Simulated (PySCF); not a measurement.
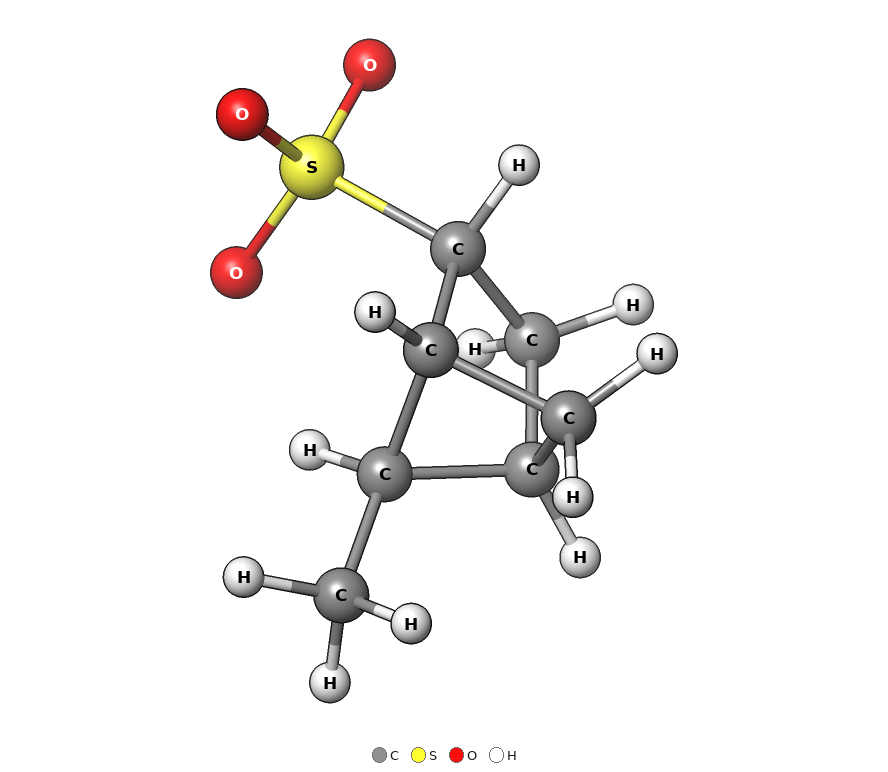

The picture shows a molecular structure as a ball-and-stick model. Every bond is drawn as one stick, whatever its order.

The species has charge −1 and is a spin singlet. Computed geometry: PBE0-D3(BJ)/def2-SVP optimisation. No frequency run is at hand to confirm it as a minimum.

> Count the atoms of each element.

C₇H₁₁O₃S⁻, 22 atoms: 7 carbon, 11 hydrogen, 3 oxygen and 1 sulfur.

> Count the bonded pairs by element.

11 C–H, 8 C–C, 3 O–S, 1 C–S.

> Does it have rings?

Independent rings (smallest set): 1 of 4 members, 1 of 5 members.

> Write the SMILES.

C[C@@H]1[C@@H]2C[C@H]1[C@H](S(=O)(=O)[O-])C2

The parts below concern this one geometry. Atoms keep their numbers from picture to picture.

Symmetry

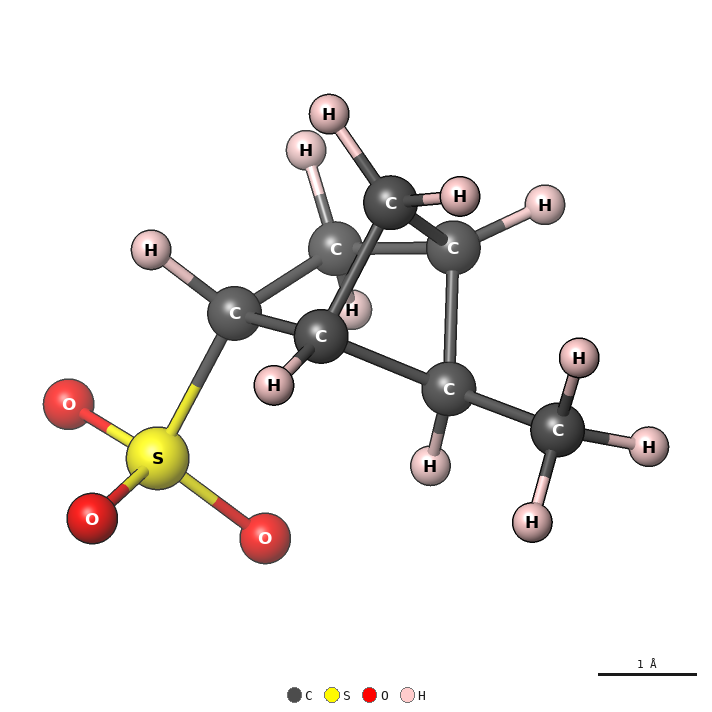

Depth is shown by fading: the farther an atom, the more it takes the colour of the background. No frequency run is at hand to confirm it as a minimum. Masses are those of the most abundant isotopes; constants are for the rigid equilibrium geometry.

> Classify the rotor and give the rotational constants (MHz).

An asymmetric top (C1): A = 1925, B = 743, C = 683 MHz. Ray's parameter κ is −0.90, close to the prolate limit.

Electronic properties

No frequency run is at hand to confirm it as a minimum. Properties computed with PBE0/pcSseg-1 in acetonitrile (IEF-PCM) (PySCF 2.14.0).

> Give the HOMO energy (Kohn–Sham orbital) at this level.

−6.84 eV.

NMR shielding

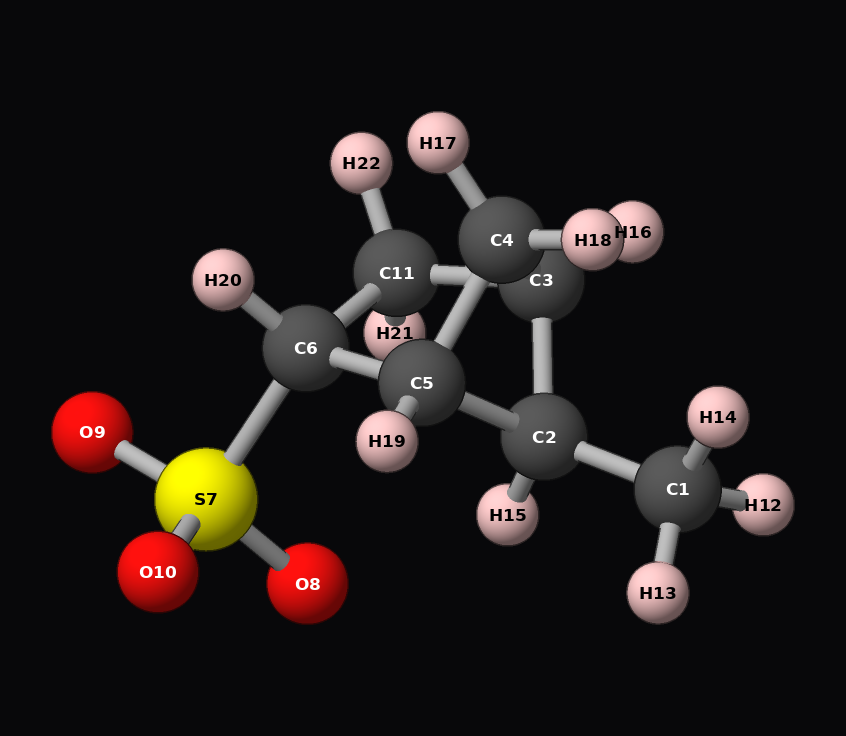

No frequency run is at hand to confirm it as a minimum. Properties computed with GIAO PBE0/pcSseg-1 NMR shielding, non-relativistic, IEF-PCM chloroform (PySCF 2.14.0). Principal shieldings σ11 ≤ σ22 ≤ σ33, span Ω = σ33 − σ11, skew κ = 3(σiso − σ22)/Ω.

Give the shielding tensors of the S atoms.

```json
{"atom": "S7", "σ11": "32.6", "σ22": "216.6", "σ33": "234.6", "σiso": "161.3", "Ω": "201.9", "κ": "−0.82"}
```

Shieldings and span in ppm.

Charges

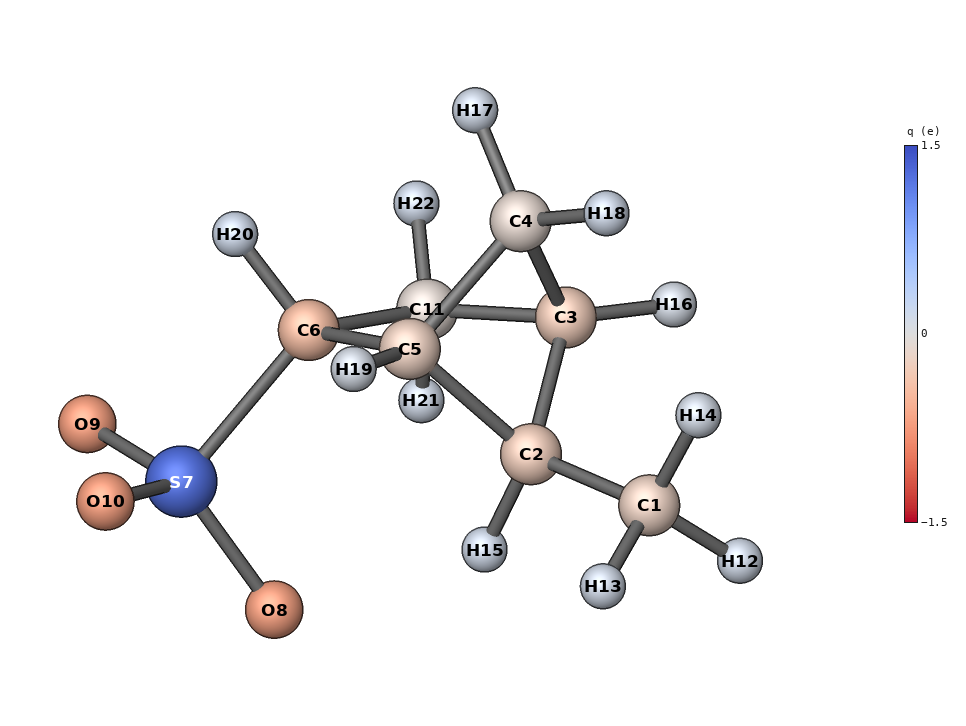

Atoms are coloured by their Mulliken charges. No frequency run is at hand to confirm it as a minimum. Level of theory: PBE0/pcSseg-1 in acetonitrile (IEF-PCM) (PySCF 2.14.0).

Give the Mulliken charges atom by atom.

```
atom  value (e)
  C1      −0.19
  C2      −0.25
  C3      −0.27
  C4      −0.10
  C5      −0.20
  C6      −0.42
  S7       1.24
  O8      −0.68
  O9      −0.69
 O10      −0.68
 C11      −0.07
 H12       0.12
 H13       0.12
 H14       0.10
 H15       0.13
 H16       0.09
 H17       0.12
 H18       0.14
 H19       0.08
 H20       0.15
 H21       0.13
 H22       0.13
```

Mulliken values depend strongly on the basis set and can even reverse the polarity of a bond.

Wall time of the runs with 22 atoms in the input: PBE0/pcSseg-1 NMR shielding (2 runs), 84 s to 1.9 min each; PBE0-D3(BJ)/def2-SVP geometry optimisation, 9 min. They ran on one thread (processor not recorded). This isn't a like-for-like benchmark.
